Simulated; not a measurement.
A series of calculations on CH7BO

## 1. Relaxation

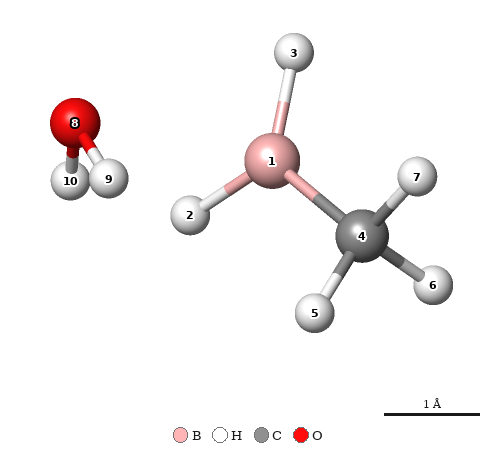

CH7BO, before the relaxation. Style: ball-and-stick. Shown from a free direction.

The run was meant to prepare an end point of a later path (reaction) calculation, from a guessed geometry; whether the relaxed structure still is that end point isn't judged here.

The calculation used an electronic-structure code, RKS PBE-D4/6-31G*.

Input
```yaml
crystal:
  periodic: [false, false, false]
  atoms:
    - { symbol: B, position_ang: [-0.076318, 0.252037, 0.036185] }
    - { symbol: H, position_ang: [-0.134033, 0.281157, 1.236133] }
    - { symbol: H, position_ang: [0.980683, 0.515058, -0.471735] }
    - { symbol: C, position_ang: [-1.386404, 0.12445, -0.820569] }
    - { symbol: H, position_ang: [-2.156273, -0.536696, -0.378684] }
    - { symbol: H, position_ang: [-1.85251, 1.138443, -0.830767] }
    - { symbol: H, position_ang: [-1.229084, -0.151107, -1.877448] }
    - { symbol: O, position_ang: [0.379488, -2.227709, 0.654962] }
    - { symbol: H, position_ang: [-0.482278, -2.518357, 0.288719] }
    - { symbol: H, position_ang: [0.116529, -1.564776, 1.351703] }
basis:
  gaussian: { orbitals: "6-31G*" }
hamiltonian:
  xc: pbe
  dispersion: d4
relax:
  f_tol: 0.03
  max_steps: 50
output:
  orbitals: {}
```

Launched with:
```bash
dft run input.yaml --threads 1 --pin off --max-ram 2048MiB --backend cpu --events-out ev --progress --plain --runs-dir out
```

Q: What does the optimiser find from here?

A: The energy falls by 43.6 kJ/mol in 14 accepted moves (16 points after the start). Largest force component: 0.75 eV/Å at the start, 0.0095 eV/Å at the end. The line search rejected the trial steps at points 6, 9 of the run, counted from 0. The atom that moves furthest after the best rigid fit is H10 (0.80 Å). Largest moves by element: H 0.80 Å, O 0.63 Å, B 0.32 Å, C 0.07 Å. Near-neighbour distances that change, for instance: B1–O8 2.596 → 1.756 Å, B1–C4 1.571 → 1.598 Å, B1–H2 1.202 → 1.224 Å, O8–H10 0.997 → 0.981 Å. Bond angles that change, for instance: H3–B1–C4 121.4° → 117.3°, H2–B1–C4 120.4° → 116.4°, H2–B1–H3 117.3° → 114.4°.

The structure at the end:

```xyz
10

B    -0.1557   -0.0240    0.1788
H    -0.3859    0.2563    1.3482
H     0.9231    0.3657   -0.2289
C    -1.3931    0.0582   -0.8286
H    -2.3137   -0.4450   -0.4685
H    -1.6682    1.1226   -0.9551
H    -1.1688   -0.3301   -1.8392
O     0.1753   -1.7440    0.3005
H    -0.6628   -2.1311    0.6356
H     0.8097   -1.8161    1.0455
```

The end point in the same view:

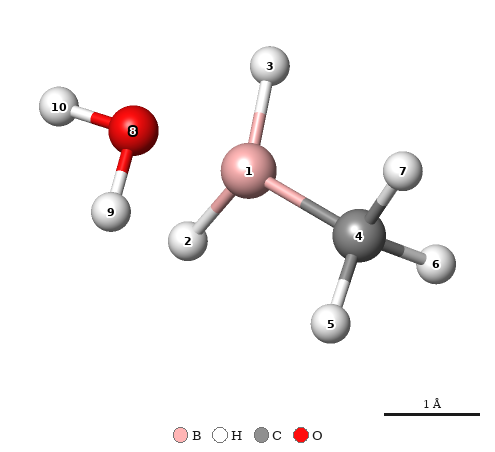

## 2. Relaxation

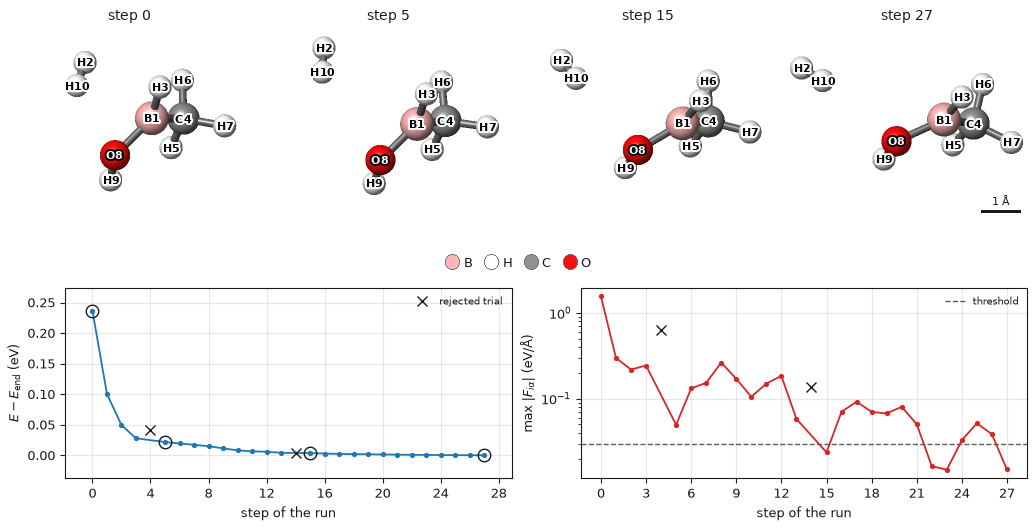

Frames of a relaxation of CH$_{7}$BO, marked on the history of the run. Style: ball-and-stick. Shown at a tilt.

The run was meant to prepare an end point of a later path (reaction) calculation, from a guessed geometry; whether the relaxed structure still is that end point isn't judged here.

Computed with an electronic-structure code, RKS PBE-D4/6-31G*. Settings: no spin polarisation; force threshold 0.03 eV/Å; at most 50 steps.

Q: Describe the path.

A: After 25 accepted moves (27 points after the start) the energy has fallen by 0.236 eV. Largest force component: 1.6 eV/Å at the start, 0.015 eV/Å at the end. The line search rejected the trial steps at points 4, 14 of the run, counted from 0. The forces were under the threshold at step 15 (counted from 0), but the run went on from there. The largest move after the best rigid fit is that of H2, 1.57 Å. Largest moves by element: H 1.57 Å, B 0.40 Å, O 0.39 Å, C 0.36 Å. Some distances before and after: H2–H10 0.712 → 0.752 Å, B1–O8 1.390 → 1.370 Å. Cost: 46 s on 1 thread of Arm Neoverse V2 (shared host), peak memory 0.12 GiB. From step 0 to 5: H2 moves most (0.67 Å), energy −0.215 eV. From step 5 to 15: H2 moves most (0.59 Å), energy −0.018 eV. From step 15 to 27: H2 moves most (0.53 Å), energy −0.004 eV.

## 3. Path

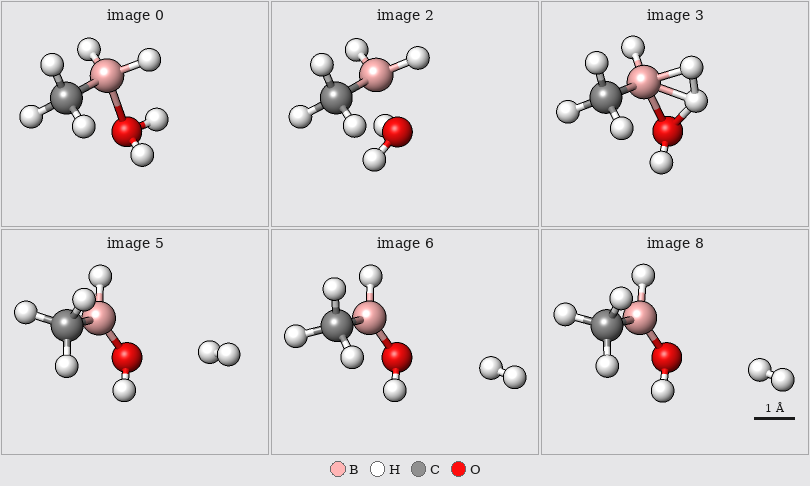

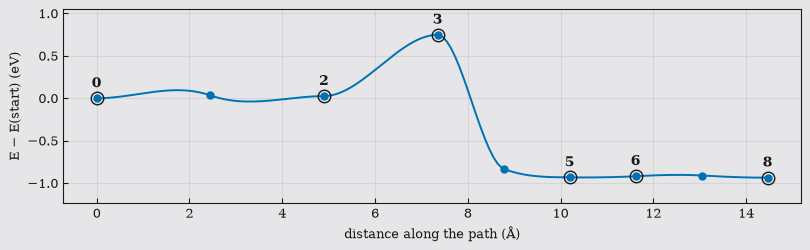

NEB run on CH$_{7}$BO. Images are numbered from 0 (start) to 8 (end). The picture is a ball-and-stick view, seen from a free direction.

All numbers below come from RKS PBE-D4/6-31G*. Run with 7 movable images; climbing image; force threshold 0.05 eV/Å; iteration limit 60; starting path through a guess of the saddle point.

**What happens along the path, and what is the barrier?**

The path has more than one stage, and so few images may leave a stage unresolved. Breaking: B–H (1.22 → 4.03 Å), H–O (0.98 → 2.59 Å). Forming: H–H (2.41 → 0.75 Å). The highest point, image 3, lies 0.75 eV above the start and 1.68 eV above the end; the end is at −0.93 eV relative to the start. The band converged in 31 iterations. The largest component of the band force went from 8 to 0.048 eV/Å. The climbing image converged on the top of the path. Its vibrational analysis gives one imaginary mode (1174i cm⁻¹), as a transition state must have.

Cost: 5.1 min on 1 thread of Arm Neoverse V2, on a shared host, peak memory 0.1 GiB.
